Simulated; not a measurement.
**H₅NSi₂: density, localisation and related maps**

Input

```
crystal:
  periodic: [false, false, false]
  atoms:
    - {symbol: N, position_ang: [-0.713588, 0.003786, -0.646674]}
    - {symbol: Si, position_ang: [-0.432426, 1.402134, -1.605403]}
    - {symbol: Si, position_ang: [0.274377, -0.546487, 0.685237]}
    - {symbol: H, position_ang: [-1.526092, -0.553569, -0.872471]}
    - {symbol: H, position_ang: [0.839671, 1.787570, -0.830814]}
    - {symbol: H, position_ang: [0.325400, 0.477909, 1.757298]}
    - {symbol: H, position_ang: [1.655823, -0.835443, 0.227706]}
    - {symbol: H, position_ang: [-0.330865, -1.793000, 1.229220]}
basis:
  gaussian: {orbitals: def2-TZVPP}
hamiltonian: {xc: pbe0, dispersion: d4}
output: {orbitals: {seedname: orbitals}}
```

Run with:

```sh
dft run in.yaml --threads 2 --pin off --events-out ev --progress --plain --max-ram 4352MiB
```

Geometry: PBE0-D4/def2-TZVP.

Computed with RKS PBE0-D4/def2-TZVPP.

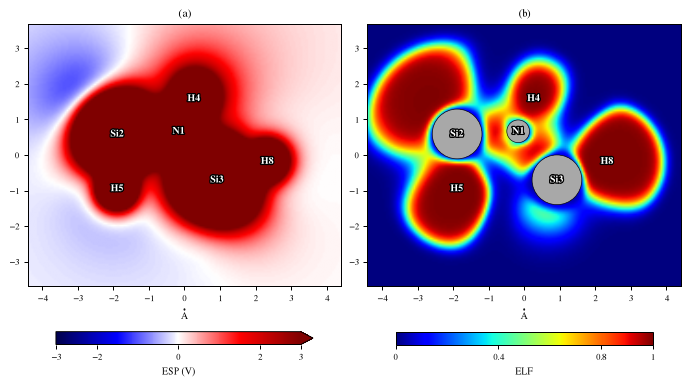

Figure 1. (a) electrostatic potential; (b) electron localisation function on the plane of atoms Si2, N1 and Si3. Grey discs cover the atomic cores in the ELF map.

Q: What do the fields say about this system?

A: Atoms in the plane: N, Si and H. Si–N (1.72 Å): the ELF peaks at about 0.90 between the atoms, as expected for a shared but strongly polarised pair. N–H (1.01 Å): the ELF climbs to about 1 towards the hydrogen, as it does in any bond to H: an ordinary covalent bond to hydrogen. Si–H (1.49 Å): the ELF climbs to about 1 towards the hydrogen. The ELF also peaks beside Si2, away from the bonds: lone-pair regions. In this plane, outside the dense part of the molecule, the potential is most negative (−1.0 V) near Si2.

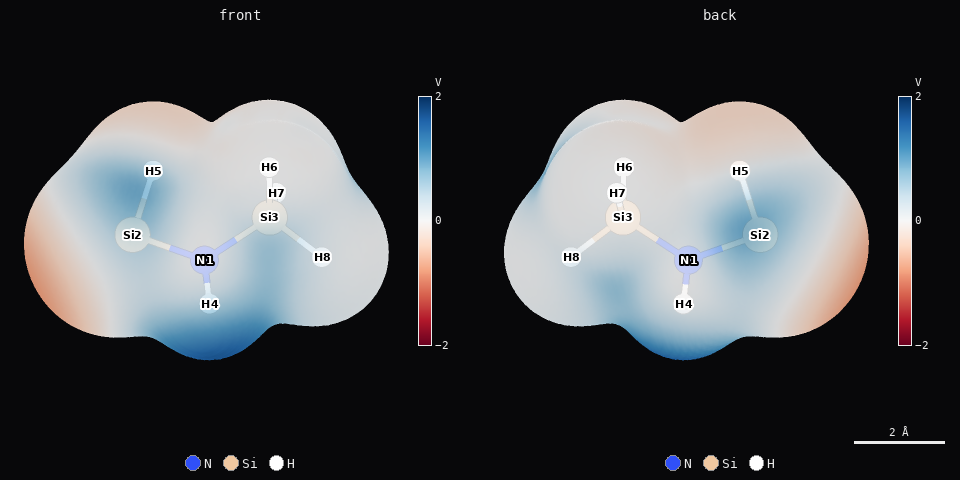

Figure 2. The molecular electrostatic potential painted on the density surface at 0.001 e/bohr³, seen from the front and from behind; red is negative and blue positive.

Q: Where is the surface potential most negative and most positive?

A: The most negative region (about −0.8 V) lies over Si2, the most positive (about +1.7 V) over H4.

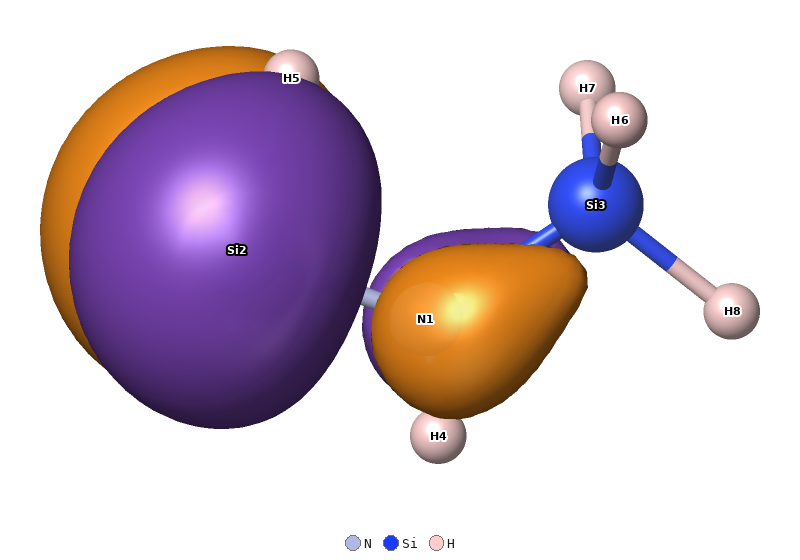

Figure 3. The LUMO at ±0.1 Å⁻³ᐟ² (orange and purple are the two phases), seen across its widest extent.

Q: Where does this orbital lie, and at what energy?

A: Its weight (Hirshfeld) is mainly on Si2 (about 80 %) and N1 (about 10 %). Its energy is −1.90 eV.

Timing: the PBE0-D4/def2-TZVPP single point behind this (8 atoms in its input) needed 2 s of wall time on 2 threads of Arm Neoverse V2. The host was shared, so the time is rough. The program was a development build.
